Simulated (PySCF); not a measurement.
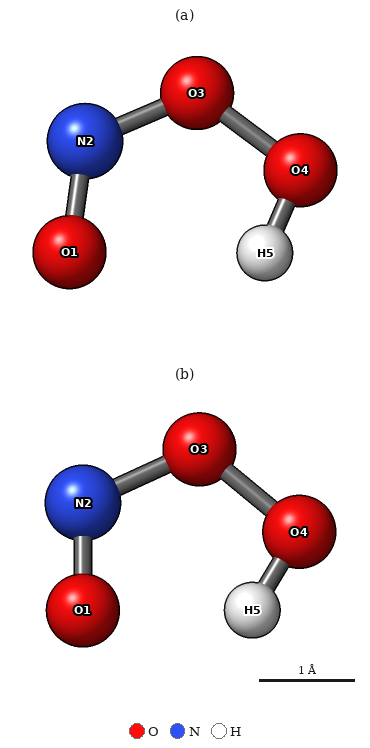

The structure of NHO3 before (top) and after (bottom) a relaxation, at one scale.

A ball-and-stick model, seen at a tilt.

The start comes from GFN2-xTB. Its atoms were then displaced at random by about 0.01 Å.

Theory: PBE0-D3(BJ)/def2-TZVP geometry optimisation, gas phase (PySCF 2.14.0, density-fitted response routines). 

Q: What changed between the two?

A: The largest move after the best rigid fit is that of O1, 0.14 Å. Largest moves by element: O 0.14 Å, H 0.13 Å, N 0.04 Å. Among the contacts that change: N2–O3 1.286 → 1.352 Å, O1–N2 1.224 → 1.181 Å, O3–O4 1.392 → 1.402 Å, O4–H5 0.978 → 0.984 Å. Bond angles that change, for instance: O1–N2–O3 120.8° → 114.6°, O3–O4–H5 105.9° → 101.0°, N2–O3–O4 118.4° → 114.1°. The energy falls by 4.99 kcal/mol in 9 geometry steps.

The PBE0-D3(BJ)/def2-TZVP geometry optimisation behind this (5 atoms in its input) took 24 s of wall time on one thread of AMD EPYC 9R45, with a peak memory of 0.51 GiB. The host was shared with other jobs.
